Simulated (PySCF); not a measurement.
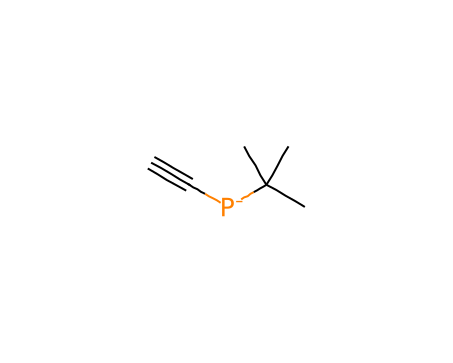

Charge −1, singlet. Computed geometry: GFN2-xTB optimisation. No frequency run is at hand to confirm it as a minimum. Properties computed with ωB97X-D/def2-SVPD, gas phase (PySCF 2.14.0).

Give the mean static polarisability at this level.

Answer. 117.9 bohr³.

Give the HOMO energy (Kohn–Sham orbital) at this level.

Answer. −1.22 eV.

The geometry is semi-empirical. Around P such bond lengths and angles can be off by a tenth of an ångström or more and by several degrees, and values that hang on the shape move with them.

The TDDFT wB97X-D/def2-SVPD run behind this (17 atoms in its input) took 1.7 min of wall time on one thread (processor not recorded).
